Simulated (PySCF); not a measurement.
C$_{4}$H$_{6}$O$_{2}$: NMR shielding calculation

System: C$_{4}$H$_{6}$O$_{2}$ (beta-butyrolactone), SMILES C[C@@H]1CC(=O)O1.
Method: GIAO PBE0/pcSseg-1 NMR shielding, non-relativistic, gas phase (PySCF 2.14.0).

The geometry comes from this level: GFN2-xTB, MD frame at 4200 fs, 350 K. Figures and captions count atoms from 1; the log counts them from 0 in places.

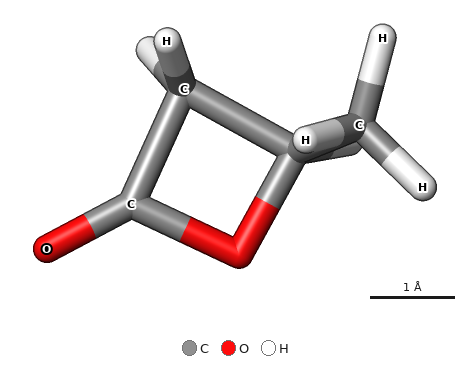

*The input geometry (stick view, seen at a tilt).*

Bond lengths as drawn: C–C 1.50 to 1.54 Å, C–H 1.07 to 1.13 Å and C–O 1.15 to 1.42 Å.

**The input**
```
{"job": {"kind": "nmr", "xc": "PBE0", "basis": "pcSseg-1", "pop": false}, "charge": 0, "multiplicity": 1}
C      3.924492    -0.774301     0.295115
C      3.091413    -0.808045    -0.955560
C      2.025410    -1.918977    -0.925193
C      2.803718    -2.521463    -2.076861
O      2.891329    -3.473749    -2.713662
O      3.709216    -1.424825    -2.067348
H      3.371636    -0.579419     1.218517
H      4.819026    -0.212777     0.124784
H      4.343843    -1.765830     0.497742
H      2.679983     0.207212    -1.236349
H      2.110454    -2.526120    -0.028064
H      0.988266    -1.795110    -1.306030
```

The first line tells a small driver script what to run in PySCF; the rest is the geometry in Å.

Machine: 1 CPU thread, shared host.

Launch command:
```bash
OMP_NUM_THREADS=1 python <driver script> task.json out
```

**Output**
```
coarse grid: 10240 points
cycle   1  E = -305.8791034393  dE =  1.088e+00  |g| = 8.859e-01  |ddm| = 3.036e+00
cycle   2  E = -305.6014878636  dE =  2.776e-01  |g| = 1.542e+00  |ddm| = 1.677e+00
cycle   3  E = -306.0183873791  dE = -4.169e-01  |g| = 1.912e-01  |ddm| = 1.171e+00
cycle   4  E = -306.0247533238  dE = -6.366e-03  |g| = 8.441e-02  |ddm| = 1.739e-01
cycle   5  E = -306.0258624016  dE = -1.109e-03  |g| = 2.604e-02  |ddm| = 5.980e-02
cycle   6  E = -306.0260035246  dE = -1.411e-04  |g| = 4.182e-03  |ddm| = 1.998e-02
cycle   7  E = -306.0260068050  dE = -3.280e-06  |g| = 1.159e-03  |ddm| = 3.545e-03
final grid: 99480 points
cycle   8  E = -306.0848248671  dE = -1.698e-05  |g| = 1.413e-02  |ddm| = 2.446e-02
cycle   9  E = -306.0847642645  dE =  6.060e-05  |g| = 2.319e-02  |ddm| = 2.331e-02
cycle  10  E = -306.0848608768  dE = -9.661e-05  |g| = 1.642e-03  |ddm| = 1.498e-02
cycle  11  E = -306.0848613724  dE = -4.956e-07  |g| = 4.234e-04  |ddm| = 1.147e-03
cycle  12  E = -306.0848613983  dE = -2.586e-08  |g| = 1.857e-04  |ddm| = 3.885e-04
cycle  13  E = -306.0848614052  dE = -6.882e-09  |g| = 2.821e-05  |ddm| = 1.433e-04
cycle  14  E = -306.0848614053  dE = -1.737e-10  |g| = 8.677e-06  |ddm| = 3.109e-05
```

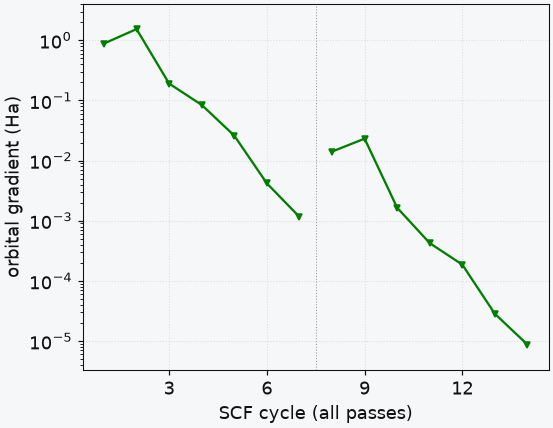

*Convergence of the self-consistent field: orbital gradient against the SCF cycle. The dotted line marks the change from a coarse to the final integration grid.*

The first 7 cycles use a coarse grid, the final grid takes over at cycle 8, and the field converges after 14 cycles in all.

```
converged SCF energy = -306.0848614053

GIAO shielding tensors (ppm)
atom      isotropic    diamagn.    paramagn.     s11        s22        s33       span
  0 C      165.141     241.759     -76.618    146.723    156.451    192.249     45.527
  1 C      124.694     251.286    -126.592     88.264    133.745    152.072     63.808
  2 C      128.779     233.603    -104.824     81.100    139.501    165.735     84.636
  3 C       20.204     260.476    -240.272    -86.113     72.270     74.455    160.568
  4 O      -82.129     394.197    -476.326   -292.933   -184.312    230.857    523.790
  5 O        8.960     401.805    -392.845   -205.213     32.389    199.703    404.916
  6 H       30.111      29.864       0.247     26.536     27.249     36.549     10.013
  7 H       30.167      26.095       4.071     26.139     27.693     36.668     10.530
  8 H       30.562      26.965       3.598     27.481     29.230     34.976      7.495
  9 H       26.607      32.573      -5.966     22.840     25.948     31.032      8.192
 10 H       28.506      28.864      -0.359     24.902     28.161     32.454      7.552
 11 H       27.358      29.531      -2.174     24.450     26.267     31.356      6.905
```

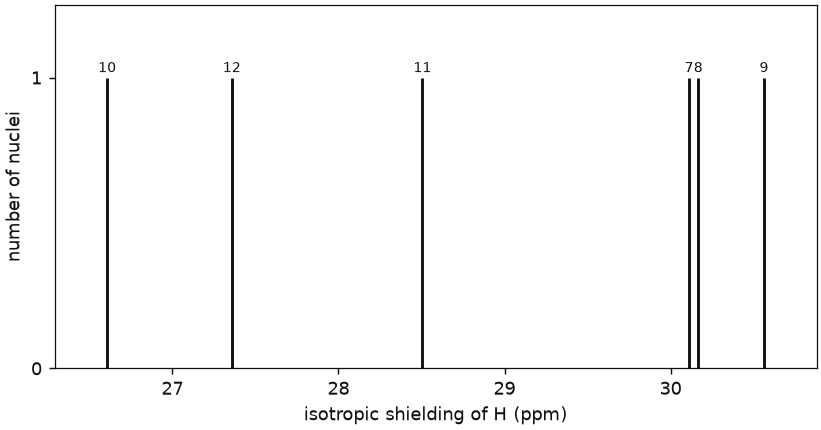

*Isotropic shieldings of the hydrogen nuclei in this fixed geometry, labelled by atom number; shielding grows to the right, so chemical shift grows to the left.*

The least shielded is H10 (26.6 ppm), the most shielded H9 (30.6 ppm).

**Results in brief**

```tsv
quantity	value
outcome	converged
total energy	−306.084861 hartree
HOMO	−8.21 eV
LUMO	0.24 eV
dipole moment	3.82 D
isotropic shielding, C	20.2 to 165.1 ppm
isotropic shielding, O	−82.1 to 9.0 ppm
isotropic shielding, H	26.6 to 30.6 ppm
wall time	9.1 s
peak memory	0.65 GiB
```

Hardware used: one thread of Arm Neoverse V1. The machine was shared with other jobs.
